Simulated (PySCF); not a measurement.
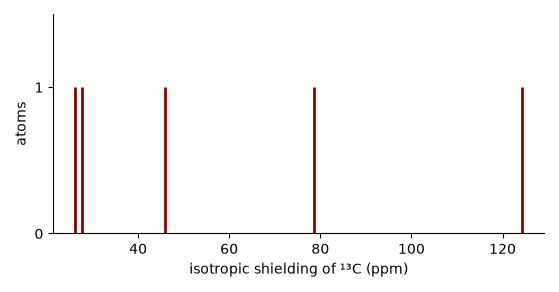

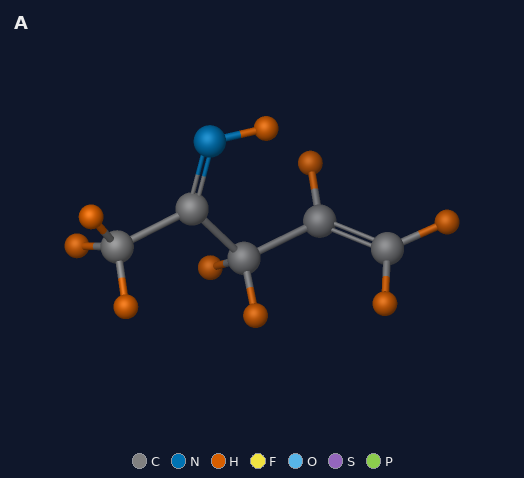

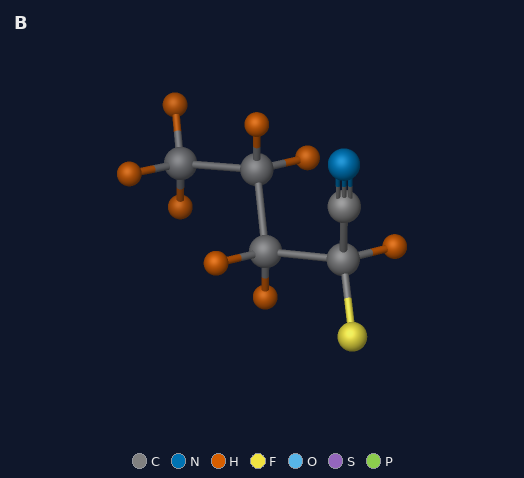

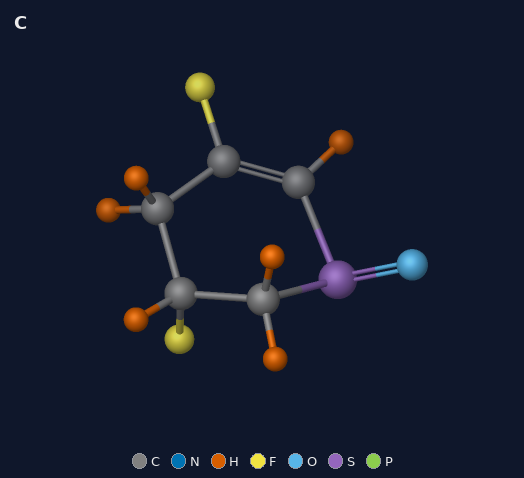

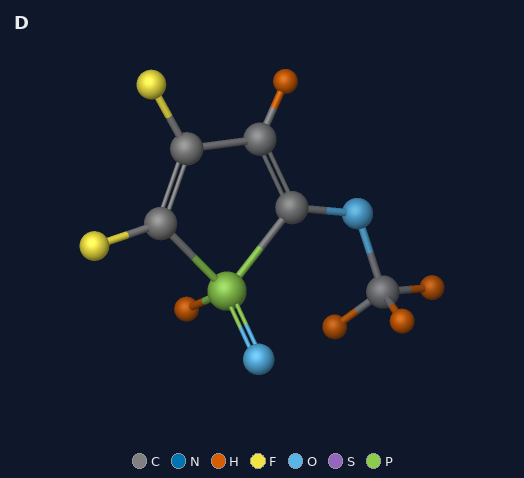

The sticks are computed shieldings of one of the molecules, for one fixed geometry (GFN2-xTB) with near-equal lines merged to their mean. Low shielding means a high chemical shift. Method: GIAO PBE0/pcSseg-1 NMR shielding, non-relativistic, gas phase (PySCF 2.14.0).

Match the spectrum to a structure.

D, `COC1=CC(F)=C(F)[P@@H]1=O`. Its 5 C atoms give lines at 26.3, 27.7, 46.0, 78.6, 124.2 ppm.

The geometry is semi-empirical. Around P such bond lengths and angles can be off by a tenth of an ångström or more and by several degrees, and values that hang on the shape move with them.

Time and hardware: 4 timed runs behind this (PBE0/pcSseg-1 NMR shielding; inputs of 15 atoms) took 8.1 to 36 s of wall time each, on one thread of AMD EPYC 9R45 or Arm Neoverse V1. The hosts were shared, so the times are rough.
